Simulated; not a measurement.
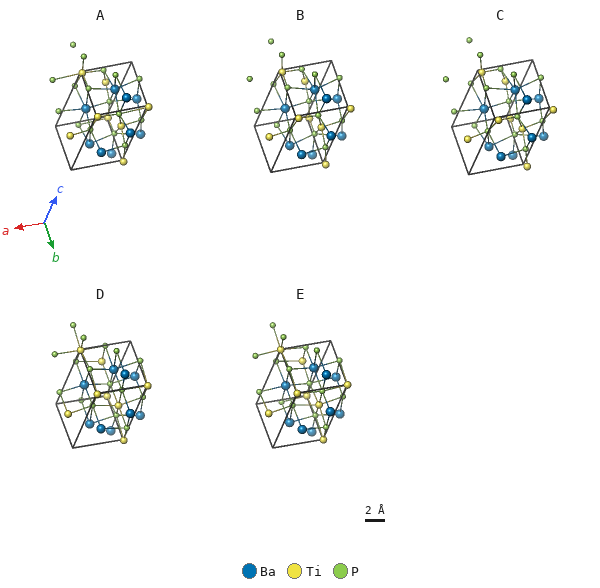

5 geometries from one relaxation of a crystal of BaTiP2 (built on the MgZrN2-141 type type), in shuffled order. Style: ball-and-stick. Shown: the cell of the calculation, reduced to other axes, from a free direction. Lengths and directions refer to the drawn axes.

Case: shaken.

All numbers below come from DFT, PBEsol, plane waves, PAW. (plane-wave cutoff 420 eV; k-point mesh 4 × 4 × 4; occupations fermi dirac; smearing width 0.05 eV; no spin polarisation; cell and atoms relaxed; force threshold 0.01 eV/Å; at most 120 steps)

Q: Put them in the order of the run, from the start to the converged end.

A: D, E, A, B, C. They are steps 0, 1, 3, 4, 11, at +391 meV per atom, +196 meV per atom, +75.3 meV per atom, +15.5 meV per atom relative to the last. The energy falls by 391 meV per atom in 9 accepted moves (11 points after the start). Largest force component: 6 eV/Å at the start, 0.0034 eV/Å at the end. The pressure goes from 5.78 to 0.01 GPa. At 2 points the geometry stayed and the basis and grid were re-selected for the new cell (energy shift of 1.6 meV per atom at most each time). A P atom moves most relative to the cell: 0.63 Å along [3 1 −1]. Largest moves by element: P 0.63 Å, Ti 0.43 Å, Ba 0.32 Å. Cell: a 5.704 → 6.221 Å (+9.1 %), b 5.806 → 6.251 Å (+7.7 %), c 6.805 → 6.987 Å (+2.7 %), α 114.2° → 116.9°, β 113.5° → 116.8°, γ 91.5° → 89.3°. Volume +14.3 %. Near-neighbour distances that change, for instance: P–Ti 2.848 → 3.961 Å, P–Ti 2.976 → 3.998 Å, P–Ti 3.063 → 3.961 Å, P–Ti 3.113 → 3.998 Å. Bonds break: P–Ti (2.85 → 3.96 Å), P–Ti (2.98 → 4.00 Å). Bond angles that change, for instance: P–Ti–P 172.8° → 143.2°, P–Ti–P 172.4° → 143.2°, Ba–P–Ti 176.4° → 147.6°. Within 0.06 Å the space group is P1 at the start and Fdd2 at the end; at a tighter tolerance small leftover displacements or strains of the cell lower it. The run took 80 s on 4 threads of Arm Neoverse V1, with other jobs on the host, peak memory 0.67 GiB.
